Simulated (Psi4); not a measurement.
# CAM-B3LYP/def2-SVP run of CH5AlO2 (SMILES C[Al](O)O)

Aim: the vertical ionisation energy of CH5AlO2 at CAM-B3LYP/def2-SVP, from 2 runs. The job is set up through a Python script.

The results are computed with Psi4 1.11.

## (1) The structure to begin with

CH5AlO2: 9 atoms, total charge 0, spin state singlet. As SMILES, `C[Al](O)O`. The coordinates come from a PBE0-D4/def2-TZVP relaxation. This is one conformer, not always the lowest.

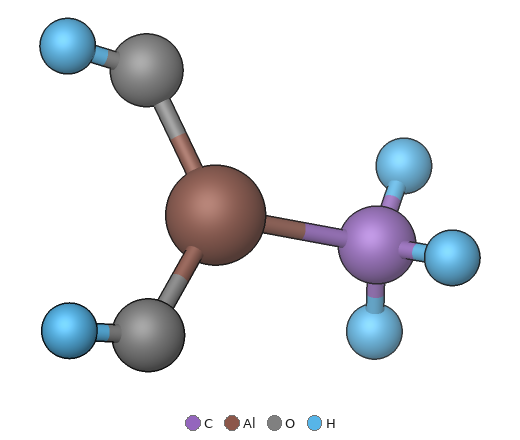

Viewed from a chosen angle; carbon purple, aluminium brown, oxygen grey, hydrogen blue.

## (2) Energy and gradient at CAM-B3LYP/def2-SVP

The input, ch5alo2.xyz:

```xyz
9
CH5AlO2
C     -0.025110     1.109820    -1.034090
Al    -0.001290    -0.302910     0.285630
O      0.957740    -1.672870    -0.006720
O     -0.933740    -0.131550     1.694140
H     -0.226970     0.712350    -2.032300
H     -0.780650     1.863510    -0.803740
H      0.945840     1.611200    -1.084700
H      1.048330    -2.422320     0.577320
H     -0.984140    -0.767250     2.404460
```

The input, job.py:

```python
import psi4

psi4.set_memory(2200000000)
psi4.set_num_threads(1)
psi4.set_output_file('psi4.out', False)

with open('ch5alo2.xyz') as f:
    atoms = ''.join(f.readlines()[2:])
mol = psi4.geometry('0 1\n' + atoms + 'symmetry c1\nno_reorient\nno_com')

options = {'basis': 'def2-SVP', 'puream': True, 'e_convergence': 1e-09, 'd_convergence': 1e-08, 'scf_type': 'pk', 'dft_radial_points': 99, 'dft_spherical_points': 590}
psi4.set_options(options)

result, w = psi4.gradient("cam-b3lyp", return_wfn=True)
psi4.oeprop(w, "LOWDIN_CHARGES", "MAYER_INDICES", "DIPOLE")
print('gradient / Eh bohr^-1')
print(result.np.round(6))
print(f'energy = {w.energy():.10f} Eh')
```

Command:

```sh
$ python job.py
```

psi4.out:

```text
[...]
  Running in c1 symmetry.
[...]
  Nuclear repulsion =  158.332931051724785
[...]
  Multiplicity = 1
[...]
  Nalpha       = 20
  Nbeta        = 20
[...]
    Number of basis functions: 85
[...]
   @RKS iter   1:  -433.33412453553512   -6.02282e-01   1.26489e-02 ADIIS/DIIS
[...]
   @RKS iter  11:  -433.81628762577554   -5.34328e-12   2.84131e-09 DIIS
[...]
    Orbital Energies [Eh]
    ---------------------
    Doubly Occupied:
       1A    -56.087721     2A    -19.179930     3A    -19.179593
       4A    -10.224061     5A     -4.192634     6A     -2.752206
       7A     -2.747553     8A     -2.744771     9A     -1.030334
      10A     -1.020255    11A     -0.742770    12A     -0.570802
      13A     -0.549312    14A     -0.451377    15A     -0.448834
      16A     -0.421579    17A     -0.390386    18A     -0.373001
      19A     -0.368653    20A     -0.362042
[...]
  @RKS Final Energy:  -433.81628762577554
   => Energetics <=
    Nuclear Repulsion Energy =            158.3329310517247848
    One-Electron Energy =                -914.5805517457531550
    Two-Electron Energy =                 354.5175278553662110
    DFT Exchange-Correlation Energy =     -32.0861947871133850
    Empirical Dispersion Energy =           0.0000000000000000
    VV10 Nonlocal Energy =                  0.0000000000000000
    Total Energy =                       -433.8162876257755443
[...]
  -Total Gradient:
     Atom            X                  Y                   Z
    ------   -----------------  -----------------  -----------------
       1        0.000054756944     0.004506564916    -0.004223486972
       2       -0.000035187739    -0.004543755160     0.004253977281
       3        0.000758341598    -0.002312410232     0.001005330856
       4       -0.000683231697    -0.001229493943     0.002378731958
       5        0.001122771522     0.001998133348     0.004764504781
       6        0.003713347419    -0.003804975785    -0.000989179679
       7       -0.004693636926    -0.002303628621    -0.000044863346
       8       -0.001891733535     0.005299452953    -0.001990771797
       9        0.001655483447     0.002399446211    -0.005166616672
[...]
 Multipole Moments:
 ------------------------------------------------------------------------------------
     Multipole            Electronic (a.u.)      Nuclear  (a.u.)        Total (a.u.)
 ------------------------------------------------------------------------------------
 L = 1.  Multiply by 2.5417464519 to convert [e a0] to [Debye]
 Dipole X            :         -0.0261133            0.0509848            0.0248715
 Dipole Y            :         19.6623373          -20.2517791           -0.5894419
 Dipole Z            :        -18.4783543           19.0277468            0.5493925
 Magnitude           :                                                    0.8061591
[...]
```

On the terminal:

```text
gradient / Eh bohr^-1
[[ 5.500e-05  4.507e-03 -4.223e-03]
 [-3.500e-05 -4.544e-03  4.254e-03]
 [ 7.580e-04 -2.312e-03  1.005e-03]
 [-6.830e-04 -1.229e-03  2.379e-03]
 [ 1.123e-03  1.998e-03  4.765e-03]
 [ 3.713e-03 -3.805e-03 -9.890e-04]
 [-4.694e-03 -2.304e-03 -4.500e-05]
 [-1.892e-03  5.299e-03 -1.991e-03]
 [ 1.655e-03  2.399e-03 -5.167e-03]]
energy = -433.8162876258 Eh
```

It took 17 s on 1 thread of Intel Xeon 6975P-C (Granite Rapids), shared host; peak memory 1.3 GiB.

## (3) The doublet cation at the same level

The input, calc.py:

```python
import psi4

psi4.set_memory('2200 MB')
psi4.set_num_threads(1)
psi4.set_output_file('output.dat', False)

geom = psi4.geometry("""
1 2
C
Al 1 1.9334
O 2 1.697645 1 118.62451
O 2 1.69786 3 122.31375 1 -179.86856
H 1 1.093231 2 111.09246 3 50.69884
H 1 1.091765 5 108.41267 2 -123.03645
H 1 1.093932 6 107.91429 5 115.273
H 3 0.954455 2 125.58357 4 -0.37238
H 4 0.954573 2 125.38682 3 0.31744
symmetry c1
""")

options = {'reference': 'uks', 'puream': True, 'e_convergence': 1e-09, 'd_convergence': 1e-08, 'scf_type': 'pk', 'dft_radial_points': 99, 'dft_spherical_points': 590, 'maxiter': 100}
psi4.set_options(options)

e_tot, wfn = psi4.gradient('cam-b3lyp/def2-SVP', return_wfn=True)
psi4.oeprop(wfn, 'MAYER_INDICES', 'LOWDIN_CHARGES', 'DIPOLE', title='CAM-B3LYP')
print('gradient / Eh bohr^-1')
print(e_tot.np.round(6))
print(f'energy = {wfn.energy():.10f} Eh')
for k, v in sorted(psi4.core.scalar_variables().items()):
    print(f'{k:45s} {v:18.10f}')
```

Command:

```sh
$ python calc.py
```

output.dat:

```text
[...]
  Running in c1 symmetry.
[...]
  Nuclear repulsion =  158.332905006524697
[...]
  Multiplicity = 2
[...]
  Nalpha       = 20
  Nbeta        = 19
[...]
    Number of basis functions: 85
[...]
   @UKS iter   1:  -433.06288027204039   -3.31039e-01   1.09905e-02 DIIS/ADIIS
[...]
   @UKS iter  30:  -433.40856939306894   -1.85310e-11   9.32300e-09 DIIS
[...]
   @S^2 Observed:                7.525607633E-01
[...]
    Orbital Energies [Eh]
    ---------------------
    Alpha Occupied:
       1A    -56.381019     2A    -19.384266     3A    -19.384116
       4A    -10.571816     5A     -4.480279     6A     -3.037697
       7A     -3.037507     8A     -3.032033     9A     -1.231102
      10A     -1.220103    11A     -1.079829    12A     -0.794482
      13A     -0.772243    14A     -0.763882    15A     -0.744732
      16A     -0.717193    17A     -0.618595    18A     -0.590797
      19A     -0.571189    20A     -0.566809
    Alpha Virtual:
      21A     -0.169676    22A     -0.155481    23A     -0.082534
      24A     -0.080563    25A     -0.052738    26A     -0.041140
[...]
  @UKS Final Energy:  -433.40856939306894
   => Energetics <=
    Nuclear Repulsion Energy =            158.3329050065246975
    One-Electron Energy =                -904.4676692786371177
    Two-Electron Energy =                 344.6032107528318988
    DFT Exchange-Correlation Energy =     -31.8770158737883982
    Empirical Dispersion Energy =           0.0000000000000000
    VV10 Nonlocal Energy =                  0.0000000000000000
    Total Energy =                       -433.4085693930689445
[...]
  -Total Gradient:
     Atom            X                  Y                   Z
    ------   -----------------  -----------------  -----------------
       1       -0.001284043451     0.000877801881     0.100423706477
       2       -0.000134701251     0.000063456363    -0.093962317851
       3        0.000894932047    -0.011976090008     0.037717011798
       4        0.000947161144     0.012263291282     0.037940610081
       5        0.015841141051     0.012153428225    -0.019814727104
       6        0.002960396520    -0.020083419966    -0.019158457842
       7       -0.017995685107     0.006740858584    -0.019530727107
       8       -0.000596671123     0.001632980042    -0.011865345000
       9       -0.000633307471    -0.001674952599    -0.011764649131
[...]
 Multipole Moments:
 ------------------------------------------------------------------------------------
     Multipole            Electronic (a.u.)      Nuclear  (a.u.)        Total (a.u.)
 ------------------------------------------------------------------------------------
 L = 1.  Multiply by 2.5417464519 to convert [e a0] to [Debye]
 Dipole X            :         -0.0199143            0.0241119            0.0041977
 Dipole Y            :          0.0200857           -0.0344912           -0.0144055
 Dipole Z            :          1.7697686           -3.2037689           -1.4340003
 Magnitude           :                                                    1.4340788
[...]
```

The script printed:

```text
gradient / Eh bohr^-1
[[-1.28400e-03  8.78000e-04  1.00424e-01]
 [-1.35000e-04  6.30000e-05 -9.39620e-02]
 [ 8.95000e-04 -1.19760e-02  3.77170e-02]
 [ 9.47000e-04  1.22630e-02  3.79410e-02]
 [ 1.58410e-02  1.21530e-02 -1.98150e-02]
 [ 2.96000e-03 -2.00830e-02 -1.91580e-02]
 [-1.79960e-02  6.74100e-03 -1.95310e-02]
 [-5.97000e-04  1.63300e-03 -1.18650e-02]
 [-6.33000e-04 -1.67500e-03 -1.17650e-02]]
energy = -433.4085693931 Eh
CURRENT ENERGY                                   -433.4085693931
CURRENT REFERENCE ENERGY                         -433.4085693931
DD SOLVATION ENERGY                                 0.0000000000
DFT FUNCTIONAL TOTAL ENERGY                      -433.4085693931
DFT TOTAL ENERGY                                 -433.4085693931
DFT VV10 ENERGY                                     0.0000000000
DFT XC ENERGY                                     -31.8770158738
GRID ELECTRONS ALPHA                               20.0000000079
GRID ELECTRONS BETA                                19.0000000122
GRID ELECTRONS TOTAL                               39.0000000200
NUCLEAR REPULSION ENERGY                          158.3329050065
ONE-ELECTRON ENERGY                              -904.4676692786
PCM POLARIZATION ENERGY                             0.0000000000
PE ENERGY                                           0.0000000000
SCF ITERATION ENERGY                             -433.4085693931
SCF ITERATIONS                                     30.0000000000
SCF TOTAL ENERGY                                 -433.4085693931
TWO-ELECTRON ENERGY                               344.6032107528
XC GRID RADIAL POINTS                              99.0000000000
XC GRID SPHERICAL POINTS                          590.0000000000
XC GRID TOTAL POINTS                           500651.0000000000
```

Run time: 47 s. Hardware: 1 thread of Intel Xeon 6975P-C (Granite Rapids), shared host; peak memory 1.3 GiB.

## (4) Outcome

At CAM-B3LYP/def2-SVP:

| quantity | value |
| --- | --- |
| singlet CH5AlO2: total energy | -433.81629 Eh |
| singlet CH5AlO2: dipole moment | 2.05 D |
| singlet CH5AlO2: HOMO energy | -9.85 eV |
| singlet CH5AlO2: LUMO energy | 1.03 eV |
| singlet CH5AlO2: HOMO–LUMO gap | 10.89 eV |
| singlet CH5AlO2: largest force on an atom | 0.320 eV/Å |
| doublet cation: total energy | -433.40857 Eh |
| doublet cation: HOMO energy (highest over α and β) | -15.39 eV |
| doublet cation: LUMO energy (lowest over α and β) | -12.35 eV |
| doublet cation: ⟨S²⟩ | 0.753 |
| doublet cation: largest force on an atom | 5.165 eV/Å |
| vertical ionisation energy (to the doublet cation) | 11.095 eV |

What this shows: Removing an electron at fixed nuclei costs 11.09 eV (256 kcal/mol). The largest force (singlet CH5AlO2) is 0.32 eV/Å: the shape isn't a stationary point for this species at this level. −ε(HOMO) before ionisation, 9.85 eV, is 1.24 eV below this ionisation energy.
